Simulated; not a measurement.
# NbSeS: geometry relaxation (part 1 of 2)

- system: NbSeS (slab, 6 atoms in the cell)
- method: DFT PBE+D3(BJ), scalar-relativistic, plane waves, PAW, no spin polarisation

The input holds or restrains some coordinates.

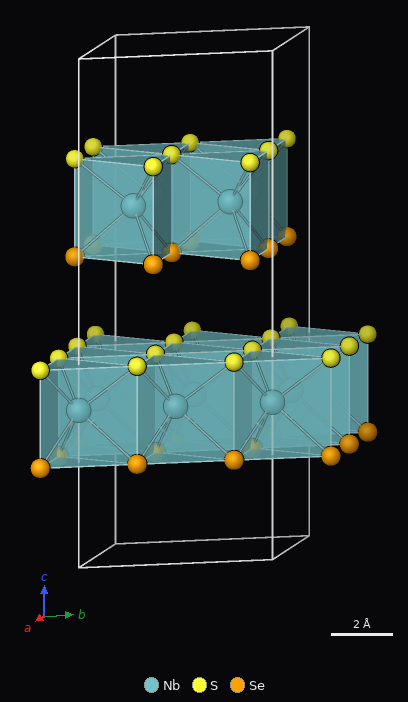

Fig. 1: The starting structure (polyhedral view of the 2 × 2 repeat of the cell, with the vacuum cut short, seen slightly off an axis; polyhedra are completed across the faces of the cell).

### The input
```yaml
crystal:
  lattice:
    - [3.377369002, 0.0, 0.0]
    - [-1.688684501, 2.9248873537, 0.0]
    - [0.0, 0.0, 23.9854216908]
  atoms:
    - { symbol: Nb, position: [0.0, 0.0, 0.2601332406] }
    - { symbol: S, position: [0.3333333333, 0.6666666667, 0.3226696054] }
    - { symbol: Se, position: [0.3333333333, 0.6666666667, 0.1876139623] }
    - { symbol: Nb, position: [0.6666666667, 1.5, 0.5336962843] }
    - { symbol: S, position: [0.3333333333, 0.8333333333, 0.5967734566] }
    - { symbol: Se, position: [0.3333333333, 0.8333333333, 0.461698314] }
basis:
  ecutwfc: 420
kpoints:
  mp_grid: { grid: [12, 12, 1] }
hamiltonian:
  xc: pbe
  dispersion: d3bj
scf:
  occupations: { method: gaussian, width: 0.1 }
output:
  forces: true
  eigenvalues: true
relax:
  adjacent_minimum: "off"
  f_tol: 0.003
  max_steps: 20
  constraints: [{ site: 2 }, { sites: [0, 1, 3, 4, 5], fix: xy }]
efield:
  axis: 3
  dipole_correction: true
  ramp_width: 0.04
```

Run on 1 thread of Arm Neoverse V1, 24 GiB of memory available, shared host.

Launch command:
```bash
dft run input.yaml --threads 1 --pin off --max-ram 3072MiB --backend cpu --events-out ev --progress --plain --runs-dir out
```

### Output
```
Engine: dft, aarch64-unknown-linux-gnu
Pseudopotentials: kind: paw
Pseudopotential: Nb, paw, valence charge 13, recommended cutoff 420 eV (normal), Nb.paw
Pseudopotential: S, paw, valence charge 6, recommended cutoff 420 eV (normal), S.paw
Pseudopotential: Se, paw, valence charge 16, recommended cutoff 420 eV (normal), Se.paw
Functional definition: PBE
  parameter kappa = 0.804
  parameter beta = 0.06672455060314922
  exchange = pbe_x(kappa = kappa, mu = beta*pi^2/3)
  correlation = pbe_c(beta = beta)
Crystal: 6 atoms, lattice volume = 236.938 Å³
Basis set: ecut = 420 eV, 4677 PW (Γ), exchange–correlation on 48×48×324 points (8 copies of the dense FFT grid, shifted against one another)
Bands: 42, of which v1, the nominal top of the filled ones, is band 35 counted from 1 (34 counted from 0)
Symmetry: 1 space group operations
Space group: P1 (ITA 1), of the structure as read, at distance tolerance 6.2e-5 Å
k-points: 74 of 144 (time reversal used)
Non-local potential: Nb, projectors of the file, l = 0: 3, l = 1: 2, l = 2: 2, l = 3: 1
Non-local potential: S, projectors of the file, l = 0: 2, l = 1: 2, l = 2: 2
Non-local potential: Se, projectors of the file, l = 0: 2, l = 1: 2, l = 2: 3, l = 3: 1
PAW form: soft (Blöchl's): semilocal exchange-correlation on the pseudo side does not see the compensation charge
PAW one-centre angular grid: Nb, 590 points (default); XC on 64 Gauss nodes
PAW one-centre angular grid: S, 110 points (default); XC on 64 Gauss nodes
PAW one-centre angular grid: Se, 590 points (default); XC on 64 Gauss nodes
Initial density: superposition of atomic densities (neutral atoms: chi_scale 0, normalization atom), corrected by the library's trained network
Initial wavefunctions: pseudopotential atomic-orbital guess
Functional: x = pbe(κ = 0.804, μ = 0.2195149727645171), c = pbe(β = 0.06672455060314922)
SCF iter   1: F=—  HF=-21855.036674 eV  |F-HF|=—  |Δ(HF+E_count)|=         —  Δρ=1.49e-2  dr2=1.79e1  ethr=1.77e-3  p=-0.075 e·Å  D=-5.76e-2 V/Å  ΔV_dip=1.38 eV  dr2_dipole=1.06e1  V_vac-E_F(+/−)=5.87/4.48 eV  ⟨swp⟩=8.2  Hψ=13153  notcnv=0
efield: sawtooth ramp at fractional position 0.8722 (placed from the atoms, in the widest stretch of the axis that holds none; the zero of the levels goes with the place), width 0.0400; the density the first Hamiltonian is built on has a dipole p = -0.075 e·Å; the dipole correction subtracts the counter field D = -5.76e-2 V/Å, which shifts the + side's vacuum level by +1.38 eV against the − side's; the planar-averaged density in the ramp window peaks in size at 5.9e-5 e/Å³
preconditioner: auto → LDOS  [metal: Δε(μ)=0.047 eV  Ē_g=7.626 eV  σ=0.100 eV  W_gap=0.25  n_scr=46 (ndim 8)  ℏωp=14.1 eV  f_vac=0.467  D(μ)=4.24/eV (n_scr^D=12)  β→1.0]
SCF iter   2: F=—  HF=-21855.171367 eV  |F-HF|=—  |Δ(HF+E_count)|=   1.35e-1  Δρ=1.48e-2  dr2=1.59e1  ethr=1.77e-3  p=0.087 e·Å  D=6.62e-2 V/Å  ΔV_dip=-1.59 eV  dr2_dipole=1.07e1  V_vac-E_F(+/−)=5.59/7.18 eV  ⟨swp⟩=3.0  Hψ=4678  notcnv=0  defer=105
SCF iter   3: F=—  HF=-21854.855881 eV  |F-HF|=—  |Δ(HF+E_count)|=   3.15e-1  Δρ=6.71e-3  dr2=3.47e0  ethr=1.77e-3  p=0.035 e·Å  D=2.64e-2 V/Å  ΔV_dip=-0.63 eV  dr2_dipole=2.36e0  V_vac-E_F(+/−)=5.69/6.33 eV  ⟨swp⟩=2.1  Hψ=3794  notcnv=0  defer=104
SCF iter   4: F=—  HF=-21854.783339 eV  |F-HF|=—  |Δ(HF+E_count)|=   7.25e-2  Δρ=1.63e-3  dr2=9.82e-2  ethr=1.77e-3  p=-0.010 e·Å  D=-7.87e-3 V/Å  ΔV_dip=0.19 eV  dr2_dipole=3.13e-2  V_vac-E_F(+/−)=5.82/5.64 eV  ⟨swp⟩=1.6  Hψ=3912  notcnv=0  defer=101
SCF iter   5: F=—  HF=-21854.783555 eV  |F-HF|=—  |Δ(HF+E_count)|=   2.16e-4  Δρ=5.51e-4  dr2=2.25e-3  ethr=1.40e-4  p=-0.011 e·Å  D=-8.45e-3 V/Å  ΔV_dip=0.20 eV  dr2_dipole=3.52e-4  V_vac-E_F(+/−)=5.84/5.64 eV  ⟨swp⟩=1.1  Hψ=2974  notcnv=0  defer=119
SCF iter   6: F=—  HF=-21854.783594 eV  |F-HF|=—  |Δ(HF+E_count)|=   3.87e-5  Δρ=4.28e-4  dr2=8.13e-3  ethr=3.22e-6  p=-0.012 e·Å  D=-9.49e-3 V/Å  ΔV_dip=0.23 eV  dr2_dipole=3.01e-3  V_vac-E_F(+/−)=5.86/5.63 eV  ⟨swp⟩=2.0  Hψ=3915  notcnv=0  defer=119
SCF iter   7: F=—  HF=-21854.783503 eV  |F-HF|=—  |Δ(HF+E_count)|=   9.10e-5  Δρ=1.22e-4  dr2=6.12e-4  ethr=3.22e-6  p=-0.013 e·Å  D=-1.00e-2 V/Å  ΔV_dip=0.24 eV  dr2_dipole=2.51e-4  V_vac-E_F(+/−)=5.86/5.62 eV  ⟨swp⟩=1.0  Hψ=2963  notcnv=0  defer=119
SCF iter   8: F=—  HF=-21854.783502 eV  |F-HF|=—  |Δ(HF+E_count)|=   4.30e-7  Δρ=3.09e-5  dr2=9.67e-6  ethr=8.74e-7  p=-0.013 e·Å  D=-9.95e-3 V/Å  ΔV_dip=0.24 eV  dr2_dipole=1.43e-6  V_vac-E_F(+/−)=5.86/5.62 eV  ⟨swp⟩=1.0  Hψ=2966  notcnv=0  defer=119
SCF iter   9: F=—  HF=-21854.783434 eV  |F-HF|=—  |Δ(HF+E_count)|=   6.79e-5  Δρ=1.46e-5  dr2=1.63e-6  ethr=1.38e-8  p=-0.013 e·Å  D=-9.94e-3 V/Å  ΔV_dip=0.24 eV  dr2_dipole=2.20e-7  V_vac-E_F(+/−)=5.86/5.62 eV  ⟨swp⟩=2.1  Hψ=3941  notcnv=0  defer=118
SCF iter  10: F=—  HF=-21854.783434 eV  |F-HF|=—  |Δ(HF+E_count)|=   4.15e-8  Δρ=5.67e-6  dr2=3.05e-7  ethr=2.33e-9  p=-0.013 e·Å  D=-9.86e-3 V/Å  ΔV_dip=0.24 eV  dr2_dipole=1.01e-8  V_vac-E_F(+/−)=5.86/5.62 eV  ⟨swp⟩=2.0  Hψ=4359  notcnv=0  defer=118
SCF iter  11: F=-21854.783434 eV  HF=-21854.783434 eV  |F-HF|=9.22e-9  |Δ(HF+E_count)|=   2.79e-8  Δρ=2.04e-6  dr2=2.03e-8  ethr=3.21e-10  p=-0.013 e·Å  D=-9.87e-3 V/Å  ΔV_dip=0.24 eV  dr2_dipole=2.47e-9  V_vac-E_F(+/−)=5.86/5.62 eV  ⟨swp⟩=11.4  Hψ=12212  notcnv=0
SCF 1 converged in 11 iterations: F = -21854.783434 eV  dr2 = 2.03e-8
  greatest PAW one-centre occupation: 1.000 electrons in one spin orbital (limit 2), on the Se atom at site 5 (counted from 0), in its partial waves of l = 2
relax step   1: F+E_penalty+E_count = -21854.78343447 eV  Δ(F+E_penalty+E_count) = +0.000e0 eV  max|allowed force component| = 4.147e-2 eV/Å  Δτ_max = 0.0000 Å  (11 SCF iters, dr2 threshold 2.25e-7 eV, accepted)
Initial density: handed on by an earlier stage of this run
Initial wavefunctions: those handed on with the density
iter 1 solved again at ethr=2.37e-4 eV; its pass at ethr=3.10e-3 eV (dr2=1.66e-1 eV) is discarded
SCF iter   1: F=—  HF=-21854.801149 eV  |F-HF|=—  |Δ(HF+E_count)|=         —  Δρ=6.85e-3  dr2=1.04e-1  ethr=2.37e-4  p=-0.013 e·Å  D=-9.88e-3 V/Å  ΔV_dip=0.24 eV  dr2_dipole=1.39e-2  V_vac-E_F(+/−)=5.84/5.61 eV  ⟨swp⟩=1.9  Hψ=11207  notcnv=0  defer=128
efield: sawtooth ramp at fractional position 0.8722 (handed on by an earlier solve), width 0.0400; the density the first Hamiltonian is built on has a dipole p = -0.013 e·Å; the dipole correction subtracts the counter field D = -9.88e-3 V/Å, which shifts the + side's vacuum level by +0.24 eV against the − side's; the planar-averaged density in the ramp window peaks in size at 4.5e-6 e/Å³
preconditioner: auto → LDOS  [metal: Δε(μ)=0.014 eV  Ē_g=7.584 eV  σ=0.100 eV  W_gap=0.08  n_scr=46 (ndim 8)  ℏωp=14.1 eV  f_vac=0.469  D(μ)=6.07/eV (n_scr^D=22)  β→1.0]
SCF iter   2: F=—  HF=-21854.789663 eV  |F-HF|=—  |Δ(HF+E_count)|=   1.15e-2  Δρ=2.47e-3  dr2=2.01e-2  ethr=1.49e-4  p=-0.012 e·Å  D=-8.95e-3 V/Å  ΔV_dip=0.21 eV  dr2_dipole=4.08e-4  V_vac-E_F(+/−)=5.84/5.63 eV  ⟨swp⟩=2.1  Hψ=4982  notcnv=0  defer=128
SCF iter   3: F=—  HF=-21854.784854 eV  |F-HF|=—  |Δ(HF+E_count)|=   4.81e-3  Δρ=9.48e-4  dr2=3.14e-3  ethr=2.88e-5  p=-0.014 e·Å  D=-1.08e-2 V/Å  ΔV_dip=0.26 eV  dr2_dipole=3.07e-4  V_vac-E_F(+/−)=5.88/5.62 eV  ⟨swp⟩=2.4  Hψ=4968  notcnv=0  defer=128
SCF iter   4: F=—  HF=-21854.783858 eV  |F-HF|=—  |Δ(HF+E_count)|=   9.96e-4  Δρ=1.96e-4  dr2=1.56e-4  ethr=4.49e-6  p=-0.013 e·Å  D=-9.91e-3 V/Å  ΔV_dip=0.24 eV  dr2_dipole=3.46e-5  V_vac-E_F(+/−)=5.86/5.62 eV  ⟨swp⟩=2.2  Hψ=4703  notcnv=0  defer=128
SCF iter   5: F=—  HF=-21854.783838 eV  |F-HF|=—  |Δ(HF+E_count)|=   2.00e-5  Δρ=6.14e-5  dr2=4.61e-5  ethr=2.23e-7  p=-0.013 e·Å  D=-9.91e-3 V/Å  ΔV_dip=0.24 eV  dr2_dipole=2.31e-5  V_vac-E_F(+/−)=5.86/5.62 eV  ⟨swp⟩=2.1  Hψ=5283  notcnv=0  defer=128
SCF iter   6: F=—  HF=-21854.783774 eV  |F-HF|=—  |Δ(HF+E_count)|=   6.40e-5  Δρ=2.28e-5  dr2=3.00e-6  ethr=6.59e-8  p=-0.013 e·Å  D=-9.75e-3 V/Å  ΔV_dip=0.23 eV  dr2_dipole=1.39e-6  V_vac-E_F(+/−)=5.86/5.62 eV  ⟨swp⟩=2.0  Hψ=3986  notcnv=0  defer=144
SCF iter   7: F=—  HF=-21854.783775 eV  |F-HF|=—  |Δ(HF+E_count)|=   9.03e-7  Δρ=7.45e-6  dr2=3.26e-7  ethr=4.29e-9  p=-0.013 e·Å  D=-9.73e-3 V/Å  ΔV_dip=0.23 eV  dr2_dipole=7.34e-9  V_vac-E_F(+/−)=5.86/5.62 eV  ⟨swp⟩=2.0  Hψ=4140  notcnv=0  defer=144
SCF iter   8: F=-21854.783775 eV  HF=-21854.783775 eV  |F-HF|=3.15e-8  |Δ(HF+E_count)|=   1.20e-7  Δρ=2.54e-6  dr2=2.37e-8  ethr=1.54e-10  p=-0.013 e·Å  D=-9.72e-3 V/Å  ΔV_dip=0.23 eV  dr2_dipole=2.97e-11  V_vac-E_F(+/−)=5.86/5.62 eV  ⟨swp⟩=11.7  Hψ=13788  notcnv=0
SCF 2 converged in 8 iterations: F = -21854.783775 eV  dr2 = 2.37e-8
relax step   2: F+E_penalty+E_count = -21854.78377510 eV  Δ(F+E_penalty+E_count) = -3.406e-4 eV  max|allowed force component| = 1.098e-1 eV/Å  Δτ_max = 0.1284 Å  (8 SCF iters, dr2 threshold 1.07e-7 eV, accepted)
SCF iter   1: F=—  HF=-21854.787103 eV  |F-HF|=—  |Δ(HF+E_count)|=         —  Δρ=2.27e-3  dr2=1.21e-2  ethr=1.66e-4  p=-0.013 e·Å  D=-9.72e-3 V/Å  ΔV_dip=0.23 eV  dr2_dipole=3.62e-4  V_vac-E_F(+/−)=5.86/5.63 eV  ⟨swp⟩=2.6  Hψ=6063  notcnv=0  defer=139
efield: sawtooth ramp at fractional position 0.8722 (handed on by an earlier solve), width 0.0400; the density the first Hamiltonian is built on has a dipole p = -0.013 e·Å; the dipole correction subtracts the counter field D = -9.72e-3 V/Å, which shifts the + side's vacuum level by +0.23 eV against the − side's; the planar-averaged density in the ramp window peaks in size at 5.1e-6 e/Å³
preconditioner: auto → LDOS  [metal: Δε(μ)=0.019 eV  Ē_g=7.590 eV  σ=0.100 eV  W_gap=0.11  n_scr=46 (ndim 8)  ℏωp=14.1 eV  f_vac=0.469  D(μ)=6.03/eV (n_scr^D=16)  β→1.0]
SCF iter   2: F=—  HF=-21854.785609 eV  |F-HF|=—  |Δ(HF+E_count)|=   1.49e-3  Δρ=7.68e-4  dr2=2.80e-3  ethr=1.73e-5  p=-0.013 e·Å  D=-1.01e-2 V/Å  ΔV_dip=0.24 eV  dr2_dipole=5.16e-4  V_vac-E_F(+/−)=5.87/5.63 eV  ⟨swp⟩=2.1  Hψ=5427  notcnv=0  defer=139
SCF iter   3: F=—  HF=-21854.785233 eV  |F-HF|=—  |Δ(HF+E_count)|=   3.77e-4  Δρ=2.54e-4  dr2=2.78e-4  ethr=4.00e-6  p=-0.013 e·Å  D=-9.61e-3 V/Å  ΔV_dip=0.23 eV  dr2_dipole=6.33e-5  V_vac-E_F(+/−)=5.86/5.63 eV  ⟨swp⟩=2.0  Hψ=4687  notcnv=0  defer=139
SCF iter   4: F=—  HF=-21854.785154 eV  |F-HF|=—  |Δ(HF+E_count)|=   7.92e-5  Δρ=6.64e-5  dr2=2.50e-5  ethr=3.98e-7  p=-0.013 e·Å  D=-9.80e-3 V/Å  ΔV_dip=0.24 eV  dr2_dipole=5.98e-6  V_vac-E_F(+/−)=5.86/5.63 eV  ⟨swp⟩=2.8  Hψ=4823  notcnv=0  defer=139
SCF iter   5: F=—  HF=-21854.785155 eV  |F-HF|=—  |Δ(HF+E_count)|=   1.86e-6  Δρ=2.70e-5  dr2=4.38e-6  ethr=3.58e-8  p=-0.013 e·Å  D=-9.75e-3 V/Å  ΔV_dip=0.23 eV  dr2_dipole=7.90e-7  V_vac-E_F(+/−)=5.86/5.63 eV  ⟨swp⟩=2.1  Hψ=4202  notcnv=0  defer=139
SCF iter   6: F=—  HF=-21854.785155 eV  |F-HF|=—  |Δ(HF+E_count)|=   2.58e-8  Δρ=9.11e-6  dr2=7.60e-7  ethr=1.08e-9  p=-0.013 e·Å  D=-9.76e-3 V/Å  ΔV_dip=0.23 eV  dr2_dipole=2.78e-8  V_vac-E_F(+/−)=5.86/5.63 eV  ⟨swp⟩=10.8  Hψ=16514  notcnv=0
SCF iter   7: F=-21854.785156 eV  HF=-21854.785156 eV  |F-HF|=3.89e-8  |Δ(HF+E_count)|=   1.59e-7  Δρ=3.78e-6  dr2=1.05e-7  ethr=1.08e-9  p=-0.013 e·Å  D=-9.77e-3 V/Å  ΔV_dip=0.23 eV  dr2_dipole=1.74e-9  V_vac-E_F(+/−)=5.86/5.63 eV  ⟨swp⟩=4.0  Hψ=9223  notcnv=0
SCF 3 converged in 7 iterations: F = -21854.785156 eV  dr2 = 1.05e-7
relax step   3: F+E_penalty+E_count = -21854.78515555 eV  Δ(F+E_penalty+E_count) = -1.380e-3 eV  max|allowed force component| = 8.380e-3 eV/Å  Δτ_max = 0.0449 Å  (7 SCF iters, dr2 threshold 7.54e-7 eV, accepted)
```

The PBE+D3(BJ) relaxation behind this (6 atoms in its input) took 5.5 min of wall time on one thread of Arm Neoverse V1. The machine was shared, so the time is rough. The program was a development build.
